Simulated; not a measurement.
# The pair ClH···CH₂F₂: a pair, distance and slip

Aim: map the energy of the pair ClH···CH₂F₂ over two coordinates, and find its wells, ridges and stiffness.

The runs use an electronic-structure code; RKS B3LYP-D4/def2-SVPD.

**1. The starting structure**

7 atoms, charge 0, spin multiplicity 1.

Atoms are counted from 1 here; the program's logs count them from 0.

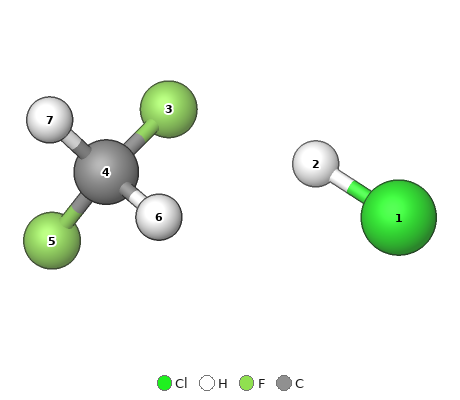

As it starts; colours as in the key; atoms are numbered from 1 in the order of the file.

Geometry (Å):

```mol
CH3ClF2
  3D, bonds by distance, orders not assigned

  7  5  0  0  0  0  0  0  0  0999 V2000
    0.1005   -0.5692   -2.7914 Cl  0  0
    0.1612    0.3060   -1.8228 H   0  0
    0.3005    0.9872    0.0411 F   0  0
   -0.0092   -0.0090    0.9547 C   0  0
   -1.3095    0.1456    1.3319 F   0  0
    0.1101   -0.9882    0.4485 H   0  0
    0.6464    0.1275    1.8380 H   0  0
  1  2  8  0
  3  4  8  0
  4  5  8  0
  4  6  8  0
  4  7  8  0
M  END
```

This geometry comes from a loose relaxation at PBE in a small basis, which is not shown.

**2. Geometry optimisation**

input.yaml

```yaml
crystal:
  periodic: [false, false, false]
  atoms:
    - { symbol: Cl, position_ang: [0.100473, -0.569159, -2.791396] }
    - { symbol: H, position_ang: [0.161236, 0.306002, -1.822775] }
    - { symbol: F, position_ang: [0.300474, 0.987208, 0.041084] }
    - { symbol: C, position_ang: [-0.009166, -0.008956, 0.954689] }
    - { symbol: F, position_ang: [-1.309536, 0.145554, 1.331948] }
    - { symbol: H, position_ang: [0.110141, -0.988189, 0.448522] }
    - { symbol: H, position_ang: [0.646377, 0.12754, 1.838029] }
basis:
  gaussian: { orbitals: def2-SVPD }
hamiltonian:
  xc: { name: B3LYP }
  dispersion: d4
output:
  forces: true
relax:
  f_tol: 0.003
  max_steps: 120
```

Started as:

```bash
$ dft run input.yaml --threads 1 --pin off --max-ram 2560MiB --backend cpu --events-out ev --progress --plain --runs-dir out
```

The program printed:

```text
Warning: RAYON_NUM_THREADS=1 ignored (pool sized by the plan → 1); use --threads N
The last accepted step is kept in <dir> (removed where the run ends without a failure and the disk answers)
Engine: dft, aarch64-unknown-linux-gnu
Functional definition: B3LYP
  parameter a0 = 0.2
  parameter ax = 0.72
  parameter ac = 0.81
  exchange = (1 - a0 - ax)*slater_x + ax*b88_x + a0*exact_x
  correlation = (1 - ac)*vwn_rpa_c + ac*lyp_c
1007 factors; their error is unknown
mean field evaluation 1: about -19033.0667 eV, gradient 3.0e1 eV
mean field evaluation 2: about -19032.2177 eV, gradient 4.0e1 eV
mean field evaluation 4: about -19034.5334 eV, gradient 1.1e0 eV
mean field evaluation 8: about -19034.6114 eV, gradient 1.3e-1 eV
mean field evaluation 16: about -19034.6115 eV, gradient 1.8e-5 eV
mean field -19034.61147421 eV, -699.5090695543 hartree, gradient 1.8e-5 eV, S^2 0.000000; 0 other end points of the search recorded, 0 dependent functions left out
the calculation of the forces begins
reference -19034.61173409 eV, -699.5090791046 hartree; 22, 22 occupied and 95, 95 virtual orbitals, 1007 factors
relax step   1: F+E_penalty+E_count = -19034.72714888 eV  Δ(F+E_penalty+E_count) = +0.000e0 eV  max|allowed force component| = 3.585e-1 eV/Å  Δτ_max = 0.0000 Å  (27 SCF iters, accepted)
these checks for a lower state are left out or cut short: starts, cluster_reference, orbital_swaps, neighbouring_geometries, increment
1007 factors; their error is unknown
mean field -19034.61984474 eV, -699.5093771655 hartree, gradient 2.0e-5 eV, S^2 0.000000; 0 other end points of the search recorded, 0 dependent functions left out
the calculation of the forces begins
reference -19034.62010487 eV, -699.5093867251 hartree; 22, 22 occupied and 95, 95 virtual orbitals, 1007 factors
relax step   2: F+E_penalty+E_count = -19034.73507118 eV  Δ(F+E_penalty+E_count) = -7.922e-3 eV  max|allowed force component| = 1.453e-1 eV/Å  Δτ_max = 0.0378 Å  (31 SCF iters, accepted)
these checks for a lower state are left out or cut short: starts, cluster_reference, orbital_swaps, neighbouring_geometries, increment
1007 factors; their error is unknown
mean field -19034.62270118 eV, -699.5094821377 hartree, gradient 2.0e-5 eV, S^2 0.000000; 0 other end points of the search recorded, 0 dependent functions left out
the calculation of the forces begins
reference -19034.62296186 eV, -699.5094917176 hartree; 22, 22 occupied and 95, 95 virtual orbitals, 1007 factors
relax step   3: F+E_penalty+E_count = -19034.73630483 eV  Δ(F+E_penalty+E_count) = -1.234e-3 eV  max|allowed force component| = 6.901e-2 eV/Å  Δτ_max = 0.0431 Å  (31 SCF iters, accepted)
these checks for a lower state are left out or cut short: starts, cluster_reference, orbital_swaps, neighbouring_geometries, increment
1007 factors; their error is unknown
mean field evaluation 32: about -19034.5475 eV, gradient 5.8e-3 eV
mean field -19034.62258148 eV, -699.5094777388 hartree, gradient 1.9e-5 eV, S^2 0.000000; 0 other end points of the search recorded, 0 dependent functions left out
the calculation of the forces begins
reference -19034.62284200 eV, -699.5094873128 hartree; 22, 22 occupied and 95, 95 virtual orbitals, 1007 factors
relax step   4: F+E_penalty+E_count = -19034.73669640 eV  Δ(F+E_penalty+E_count) = -3.916e-4 eV  max|allowed force component| = 3.020e-2 eV/Å  Δτ_max = 0.0169 Å  (29 SCF iters, accepted)
these checks for a lower state are left out or cut short: starts, cluster_reference, orbital_swaps, neighbouring_geometries, increment
1007 factors; their error is unknown
mean field -19034.62262966 eV, -699.5094795096 hartree, gradient 2.0e-5 eV, S^2 0.000000; 0 other end points of the search recorded, 0 dependent functions left out
the calculation of the forces begins
reference -19034.62289018 eV, -699.5094890834 hartree; 22, 22 occupied and 95, 95 virtual orbitals, 1007 factors
relax step   5: F+E_penalty+E_count = -19034.73673792 eV  Δ(F+E_penalty+E_count) = -4.151e-5 eV  max|allowed force component| = 1.182e-2 eV/Å  Δτ_max = 0.0039 Å  (32 SCF iters, accepted)
these checks for a lower state are left out or cut short: starts, cluster_reference, orbital_swaps, neighbouring_geometries, increment
1007 factors; their error is unknown
mean field -19034.62268987 eV, -699.5094817222 hartree, gradient 8.4e-5 eV, S^2 0.000000; 0 other end points of the search recorded, 0 dependent functions left out
the calculation of the forces begins
reference -19034.62295041 eV, -699.5094912969 hartree; 22, 22 occupied and 95, 95 virtual orbitals, 1007 factors
relax step   6: F+E_penalty+E_count = -19034.73674641 eV  Δ(F+E_penalty+E_count) = -8.496e-6 eV  max|allowed force component| = 4.775e-3 eV/Å  Δτ_max = 0.0016 Å  (21 SCF iters, accepted)
these checks for a lower state are left out or cut short: starts, cluster_reference, orbital_swaps, neighbouring_geometries, increment
1007 factors; their error is unknown
mean field -19034.62265638 eV, -699.5094804915 hartree, gradient 1.0e-5 eV, S^2 0.000000; 0 other end points of the search recorded, 0 dependent functions left out
the calculation of the forces begins
reference -19034.62291692 eV, -699.5094900659 hartree; 22, 22 occupied and 95, 95 virtual orbitals, 1007 factors
relax step   7: F+E_penalty+E_count = -19034.73674873 eV  Δ(F+E_penalty+E_count) = -2.318e-6 eV  max|allowed force component| = 4.707e-4 eV/Å  Δτ_max = 0.0018 Å  (24 SCF iters, accepted)
1007 factors; their error is unknown
mean field evaluation 64: about -19034.6226 eV, gradient 1.3e-1 eV
mean field -19034.62265638 eV, -699.5094804915 hartree, gradient 1.0e-5 eV, S^2 0.000000; 1 other end points of the search recorded, 0 dependent functions left out
the calculation of the forces begins
reference -19034.62291692 eV, -699.5094900659 hartree; 22, 22 occupied and 95, 95 virtual orbitals, 1007 factors
Total energy: -19034.73700926 eV, -699.5136828823 hartree
Atom 0 at     0.101028    -0.569693    -2.815573 Å, force    -0.000065     0.000079     0.000220 eV/Å
Atom 1 at     0.164200     0.318620    -1.872543 Å, force    -0.000116    -0.000075    -0.000202 eV/Å
Atom 2 at     0.296445     0.970469     0.054816 Å, force    -0.000046     0.000001    -0.000273 eV/Å
Atom 3 at    -0.008394    -0.010099     0.968854 Å, force     0.000471    -0.000278     0.000372 eV/Å
Atom 4 at    -1.302327     0.147000     1.340853 Å, force    -0.000128     0.000056    -0.000273 eV/Å
Atom 5 at     0.110115    -0.986146     0.478597 Å, force     0.000021     0.000322    -0.000144 eV/Å
Atom 6 at     0.638931     0.129849     1.845098 Å, force    -0.000138    -0.000105     0.000301 eV/Å
Dipole moment:     0.257304    -0.110917     0.412292 e Å
```

It took 36 s on 1 thread of Arm Neoverse V1, shared host; peak memory 0.21 GiB.

The steps of the relaxation:

```
step  energy from step 1 (eV)  largest force component (eV/Å)
   1                   0.0000                          0.3585
   2                  -0.0079                          0.1453
   3                  -0.0092                          0.0690
   4                  -0.0095                          0.0302
   5                  -0.0096                          0.0118
   6                  -0.0096                          0.0048
   7                  -0.0096                          0.0005
```

Distances of close pairs at the start and the end, largest changes first:

```
  bond  before (Å)  after (Å)  change (Å)
 F3–C4       1.387      1.375      -0.012
 C4–H6       1.109      1.099      -0.010
 C4–H7       1.108      1.098      -0.010
Cl1–H2       1.307      1.297      -0.010
 C4–F5       1.363      1.355      -0.007
```

**3. The part CH2F2 alone, at the geometry typed**

input.yaml

```yaml
crystal:
  periodic: [false, false, false]
  atoms:
    - { symbol: F, position_ang: [0.296445, 0.970469, 0.054816] }
    - { symbol: C, position_ang: [-0.008394, -0.010099, 0.968854] }
    - { symbol: F, position_ang: [-1.302327, 0.147, 1.340853] }
    - { symbol: H, position_ang: [0.110115, -0.986146, 0.478597] }
    - { symbol: H, position_ang: [0.638931, 0.129849, 1.845098] }
basis:
  gaussian: { orbitals: def2-SVPD }
hamiltonian:
  xc: { name: B3LYP }
  dispersion: d4
output:
  forces: true
```

Started as:

```bash
$ dft run input.yaml --threads 1 --pin off --max-ram 2560MiB --backend cpu --events-out ev --progress --plain --runs-dir out
```

The program printed:

```text
Warning: RAYON_NUM_THREADS=1 ignored (pool sized by the plan → 1); use --threads N
[... 7 set-up lines as earlier in the session ...]
667 factors; their error is unknown
mean field evaluation 1: about -6497.3174 eV, gradient 3.0e1 eV
mean field evaluation 2: about -6496.3322 eV, gradient 4.0e1 eV
mean field evaluation 4: about -6498.6772 eV, gradient 1.2e0 eV
mean field evaluation 8: about -6498.6789 eV, gradient 1.1e-2 eV
mean field -6498.69373445 eV, -238.8225897681 hartree, gradient 2.1e-5 eV, S^2 0.000000; 0 other end points of the search recorded, 0 dependent functions left out
the calculation of the forces begins
reference -6498.69393898 eV, -238.8225972845 hartree; 13, 13 occupied and 69, 69 virtual orbitals, 667 factors
Total energy: -6498.75263963 eV, -238.8247544935 hartree
Atom 0 at     0.296445     0.970469     0.054816 Å, force    -0.047833    -0.255461     0.204324 eV/Å
Atom 1 at    -0.008394    -0.010099     0.968854 Å, force     0.168730     0.349179    -0.329493 eV/Å
Atom 2 at    -1.302327     0.147000     1.340853 Å, force    -0.115340    -0.032647     0.069317 eV/Å
Atom 3 at     0.110115    -0.986146     0.478597 Å, force    -0.004920    -0.028089     0.011498 eV/Å
Atom 4 at     0.638931     0.129849     1.845098 Å, force    -0.000637    -0.032981     0.044354 eV/Å
Dipole moment:     0.252310    -0.305027     0.150252 e Å
```

Wall time 1.6 s (1 thread of Arm Neoverse V1, shared host); peak memory 0.12 GiB.

**4. The part HCl alone, at the geometry typed**

input.yaml

```yaml
crystal:
  periodic: [false, false, false]
  atoms:
    - { symbol: Cl, position_ang: [0.101028, -0.569693, -2.815573] }
    - { symbol: H, position_ang: [0.1642, 0.31862, -1.872543] }
basis:
  gaussian: { orbitals: def2-SVPD }
hamiltonian:
  xc: { name: B3LYP }
  dispersion: d4
output:
  forces: true
```

Started as:

```bash
$ dft run input.yaml --threads 1 --pin off --max-ram 2560MiB --backend cpu --events-out ev --progress --plain --runs-dir out
```

The program printed:

```text
Warning: RAYON_NUM_THREADS=1 ignored (pool sized by the plan → 1); use --threads N
[... 7 set-up lines as earlier in the session ...]
328 factors; integrals over basis functions are off by at most 6.4e-4 eV
mean field evaluation 1: about -12535.5781 eV, gradient 9.5e0 eV
mean field evaluation 2: about -12535.5984 eV, gradient 9.7e0 eV
mean field evaluation 4: about -12535.8279 eV, gradient 2.0e-1 eV
mean field evaluation 8: about -12535.8264 eV, gradient 8.6e-4 eV
mean field -12535.82638739 eV, -460.6831226481 hartree, gradient 5.8e-6 eV, S^2 0.000000; 0 other end points of the search recorded, 0 dependent functions left out
the calculation of the forces begins
reference -12535.82656930 eV, -460.6831293335 hartree; 9, 9 occupied and 26, 26 virtual orbitals, 328 factors
Total energy: -12535.83578417 eV, -460.6834679734 hartree
Atom 0 at     0.101028    -0.569693    -2.815573 Å, force     0.007389     0.103900     0.110300 eV/Å
Atom 1 at     0.164200     0.318620    -1.872543 Å, force    -0.007389    -0.103900    -0.110300 eV/Å
Dipole moment:     0.011620     0.163399     0.173463 e Å
```

It took 0.38 s on 1 thread of Arm Neoverse V1, shared host; peak memory 0.07 GiB.

**5. Setting up the map**

- separation of F3 and Cl1 along their line in the relaxed pair: 11 values from 2.741 to 4.741 Å
- sideways slip of Cl1, H2: 11 values from −1.5 to 1.5 Å

Nothing else is relaxed (both partners rigid). Energies count from the two partners far apart, frozen as in the relaxed pair, each in its own basis (no counterpoise correction). Points are written as (first, second).

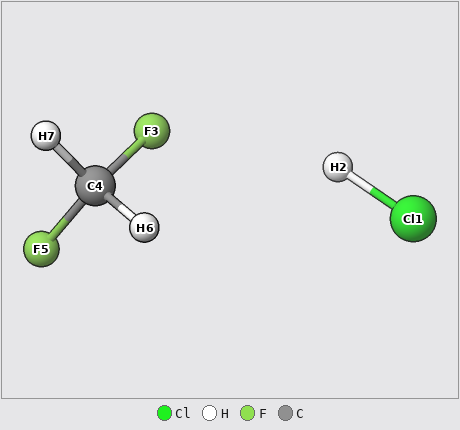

The geometry at (3.719 Å, 0.6 Å).

Below, 3 of the grid's runs; all are launched alike.

**6. Point (3.296 Å, 0.0 Å)**

input.yaml

```yaml
crystal:
  periodic: [false, false, false]
  atoms:
    - { symbol: Cl, position_ang: [0.099072, -0.585105, -2.844296] }
    - { symbol: H, position_ang: [0.162245, 0.303208, -1.901266] }
    - { symbol: F, position_ang: [0.296445, 0.970469, 0.054816] }
    - { symbol: C, position_ang: [-0.008394, -0.010099, 0.968854] }
    - { symbol: F, position_ang: [-1.302327, 0.147, 1.340853] }
    - { symbol: H, position_ang: [0.110115, -0.986146, 0.478597] }
    - { symbol: H, position_ang: [0.638931, 0.129849, 1.845098] }
basis:
  gaussian: { orbitals: def2-SVPD }
hamiltonian:
  xc: { name: B3LYP }
  dispersion: d4
output:
  forces: true
```

Started as:

```bash
$ dft run input.yaml --threads 1 --pin off --max-ram 2560MiB --backend cpu --events-out ev --progress --plain --runs-dir out
```

The program printed:

```text
Warning: RAYON_NUM_THREADS=1 ignored (pool sized by the plan → 1); use --threads N
[... 7 set-up lines as earlier in the session ...]
1007 factors; their error is unknown
mean field evaluation 1: about -19033.0602 eV, gradient 3.0e1 eV
mean field evaluation 2: about -19032.2744 eV, gradient 3.9e1 eV
mean field evaluation 4: about -19034.5456 eV, gradient 1.1e0 eV
mean field evaluation 8: about -19034.6235 eV, gradient 1.3e-1 eV
mean field -19034.62350999 eV, -699.5095118608 hartree, gradient 4.8e-5 eV, S^2 0.000000; 0 other end points of the search recorded, 0 dependent functions left out
the calculation of the forces begins
reference -19034.62377098 eV, -699.5095214520 hartree; 22, 22 occupied and 95, 95 virtual orbitals, 1007 factors
Total energy: -19034.73666008 eV, -699.5136700499 hartree
Atom 0 at     0.099072    -0.585105    -2.844296 Å, force     0.000957     0.009115     0.017210 eV/Å
Atom 1 at     0.162245     0.303208    -1.901266 Å, force    -0.000102     0.000387     0.001366 eV/Å
Atom 2 at     0.296445     0.970469     0.054816 Å, force    -0.003461    -0.018773    -0.010410 eV/Å
Atom 3 at    -0.008394    -0.010099     0.968854 Å, force     0.007220     0.014453    -0.012875 eV/Å
Atom 4 at    -1.302327     0.147000     1.340853 Å, force    -0.004062    -0.001410     0.001648 eV/Å
Atom 5 at     0.110115    -0.986146     0.478597 Å, force    -0.000334    -0.001843     0.000925 eV/Å
Atom 6 at     0.638931     0.129849     1.845098 Å, force    -0.000217    -0.001929     0.002137 eV/Å
Dipole moment:     0.257355    -0.112451     0.407662 e Å
```

It took 4.2 s on 1 thread of Arm Neoverse V1, shared host; peak memory 0.21 GiB.

Energy on the map's scale: −1196 cm⁻¹.

**7. Grid point (3.719 Å, 0.6 Å)**

Changes to input.yaml since step 6:

```diff
@@ -3,4 +3,4 @@
   atoms:
-    - { symbol: Cl, position_ang: [0.099072, -0.585105, -2.844296] }
-    - { symbol: H, position_ang: [0.162245, 0.303208, -1.901266] }
+    - { symbol: Cl, position_ang: [0.259191, -0.287286, -3.495906] }
+    - { symbol: H, position_ang: [0.322363, 0.601026, -2.552876] }
     - { symbol: F, position_ang: [0.296445, 0.970469, 0.054816] }
```

Started as:

```bash
$ dft run input.yaml --threads 1 --pin off --max-ram 2560MiB --backend cpu --events-out ev --progress --plain --runs-dir out
```

The program printed:

```text
Warning: RAYON_NUM_THREADS=1 ignored (pool sized by the plan → 1); use --threads N
[... 7 set-up lines as earlier in the session ...]
1007 factors; their error is unknown
mean field evaluation 1: about -19032.9563 eV, gradient 3.1e1 eV
mean field evaluation 2: about -19032.0679 eV, gradient 4.1e1 eV
mean field evaluation 4: about -19034.5155 eV, gradient 1.2e0 eV
mean field evaluation 8: about -19034.5940 eV, gradient 1.4e-1 eV
mean field -19034.59408059 eV, -699.5084303506 hartree, gradient 6.9e-5 eV, S^2 0.000000; 0 other end points of the search recorded, 0 dependent functions left out
the calculation of the forces begins
reference -19034.59435208 eV, -699.5084403274 hartree; 22, 22 occupied and 95, 95 virtual orbitals, 1007 factors
Total energy: -19034.68691746 eV, -699.5118420423 hartree
Atom 0 at     0.259191    -0.287286    -3.495906 Å, force     0.009928     0.080815     0.106118 eV/Å
Atom 1 at     0.322363     0.601026    -2.552876 Å, force    -0.015797    -0.071195    -0.012304 eV/Å
Atom 2 at     0.296445     0.970469     0.054816 Å, force    -0.020368    -0.138259     0.036318 eV/Å
Atom 3 at    -0.008394    -0.010099     0.968854 Å, force     0.083274     0.171127    -0.192877 eV/Å
Atom 4 at    -1.302327     0.147000     1.340853 Å, force    -0.054132    -0.014022     0.032016 eV/Å
Atom 5 at     0.110115    -0.986146     0.478597 Å, force    -0.002868    -0.011848     0.005104 eV/Å
Atom 6 at     0.638931     0.129849     1.845098 Å, force    -0.000036    -0.016618     0.025624 eV/Å
Dipole moment:     0.256533    -0.134936     0.364649 e Å
```

Run time: 4.1 s. Hardware: 1 thread of Arm Neoverse V1, shared host; peak memory 0.21 GiB.

On the map this point reads −794 cm⁻¹.

**8. Point (4.741 Å, −0.3 Å)**

Changes to input.yaml since step 7:

```diff
@@ -3,4 +3,4 @@
   atoms:
-    - { symbol: Cl, position_ang: [0.259191, -0.287286, -3.495906] }
-    - { symbol: H, position_ang: [0.322363, 0.601026, -2.552876] }
+    - { symbol: Cl, position_ang: [-0.080182, -1.515812, -3.975524] }
+    - { symbol: H, position_ang: [-0.01701, -0.6275, -3.032494] }
     - { symbol: F, position_ang: [0.296445, 0.970469, 0.054816] }
```

Started as:

```bash
$ dft run input.yaml --threads 1 --pin off --max-ram 2560MiB --backend cpu --events-out ev --progress --plain --runs-dir out
```

The program printed:

```text
Warning: RAYON_NUM_THREADS=1 ignored (pool sized by the plan → 1); use --threads N
[... 7 set-up lines as earlier in the session ...]
1007 factors; their error is unknown
mean field evaluation 1: about -19032.8650 eV, gradient 3.1e1 eV
mean field evaluation 2: about -19031.9152 eV, gradient 4.1e1 eV
mean field evaluation 4: about -19034.4632 eV, gradient 1.2e0 eV
mean field evaluation 8: about -19034.5423 eV, gradient 1.6e-1 eV
mean field evaluation 16: about -19034.5423 eV, gradient 8.3e-6 eV
mean field -19034.54232630 eV, -699.5065284155 hartree, gradient 8.3e-6 eV, S^2 0.000000; 0 other end points of the search recorded, 0 dependent functions left out
the calculation of the forces begins
reference -19034.54261176 eV, -699.5065389060 hartree; 22, 22 occupied and 95, 95 virtual orbitals, 1007 factors
Total energy: -19034.62116179 eV, -699.5094255662 hartree
Atom 0 at    -0.080182    -1.515812    -3.975524 Å, force     0.010717     0.090493     0.121463 eV/Å
Atom 1 at    -0.017010    -0.627500    -3.032494 Å, force    -0.009820    -0.061800    -0.094341 eV/Å
Atom 2 at     0.296445     0.970469     0.054816 Å, force    -0.042086    -0.227268     0.116812 eV/Å
Atom 3 at    -0.008394    -0.010099     0.968854 Å, force     0.124315     0.297148    -0.239395 eV/Å
Atom 4 at    -1.302327     0.147000     1.340853 Å, force    -0.081442    -0.030358     0.043170 eV/Å
Atom 5 at     0.110115    -0.986146     0.478597 Å, force    -0.002235    -0.034495     0.018232 eV/Å
Atom 6 at     0.638931     0.129849     1.845098 Å, force     0.000551    -0.033721     0.034060 eV/Å
Dipole moment:     0.260285    -0.133253     0.338566 e Å
```

Run time: 4.1 s. Hardware: 1 thread of Arm Neoverse V1, shared host; peak memory 0.2 GiB.

On the map this point reads −264 cm⁻¹.

[end of part 1 of 2]
